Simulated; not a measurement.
**What do other settings change for random alloy of the zinc-blende GaP-GaAs line, x = 0.875 (64 atoms)?**

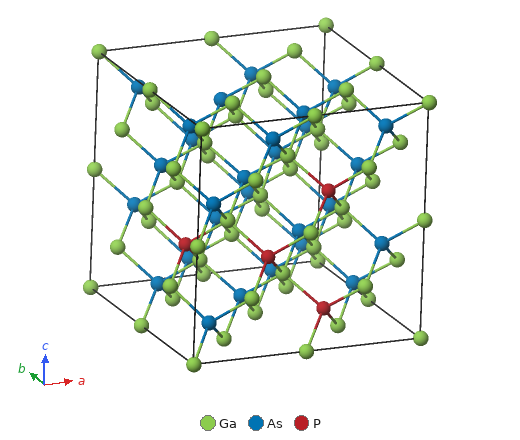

The cell (gallium green, arsenic blue, phosphorus red). Bonds to atoms that aren't drawn are left out. Some periodic images of atoms are drawn too.

The cell holds 64 atoms: 32 Ga, 28 As and 4 P. Its edges and angles: a = 11.440 Å, b = 11.440 Å, c = 11.440 Å, α = 90.0°, β = 90.0°, γ = 90.0°. It derives from GaP (zinc-blende GaP-GaAs) and GaAs, repeated 2×2×2. Zinc-blende GaP-GaAs: 64 atoms, 28 of 32 P sites given to As at random, cell and internal coordinates interpolated linearly between the end members (Vegard's rule); not relaxed, displaced by a Gaussian of 0.02 Å. Lattice constants are starting values near those of PBE.

Geometry: as built.

Reference run: Kohn-Sham DFT, PBE, PAW (set soft_2), plane waves, cutoff 420 eV, Γ point, fixed occupations.

| Item | Value |
| --- | --- |
| r.m.s. force component | 0.2567 eV/Å |
| pressure | 0.02625 GPa |
| gap (highest filled to lowest empty level) | 0.2629 eV |
| SCF cycles | 9 |
| time | 15 s on 4 threads of AMD EPYC 9B45 (Zen 5), shared host |

In doubt: the hybrid run may have settled on a false gap or state (in some of the runs), so the values of those runs are not to be relied on.

Q: Estimate how much each variant changes the results, and its time and memory.
- functional HSE06
- functional r2SCAN (500 eV)
- functional LDA
- functional PBEsol

Each row is set against the plane-wave reference (Kohn-Sham DFT, PBE, PAW (set soft_2), plane waves; r.m.s. force component 0.257 eV/Å). Times are for 4 threads of AMD EPYC 9B45 (Zen 5), shared host. The reference's time includes grids, which some other runs skip.

| run | Δ force, r.m.s. (meV/Å) | share of r.m.s. force (%) | Δ pressure (GPa) | Δ gap (eV) | cycles | time | host memory (GiB) |
| --- | --- | --- | --- | --- | --- | --- | --- |
| reference | - | - | - | - | 9 | 15 s | 2.4 |
| functional HSE06 | 12.1 | 4.71 | -2.08 | 0.931 | 26 | 3.9 min | 5.5 |
| functional r2SCAN (500 eV) | 10.2 | 3.99 | -2.65 | 0.482 | 9 | 31 s | 4.8 |
| functional LDA | 24.3 | 9.45 | -4.77 | -0.236 | 8 | 10 s | 2.2 |
| functional PBEsol | 12.9 | 5.02 | -2.83 | -0.0747 | 8 | 11 s | 2.4 |

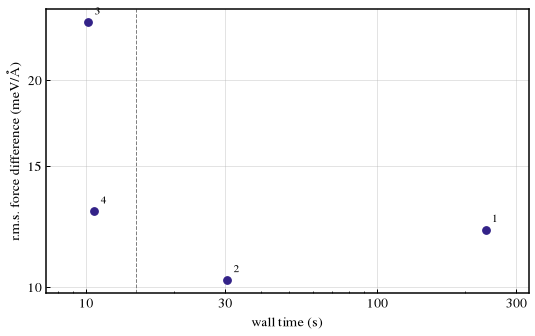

Force difference from the reference against wall time; the dashed line marks the reference's time. Points: 1 functional HSE06; 2 functional r2SCAN (500 eV); 3 functional LDA; 4 functional PBEsol.

Among the changes of functional, dispersion, potentials or spin set against this reference that can be judged, functional LDA moves the forces most, by 24 meV/Å r.m.s. (9.5 %). Left aside, for changing more than the model or being in doubt: functional HSE06 (12 meV/Å). The gap changes by +0.93 eV with HSE06. 

[Hosts, paths, dates, database ids (printed as entryN), source tags and the programs' standing remarks are cut or masked in the printed files.]
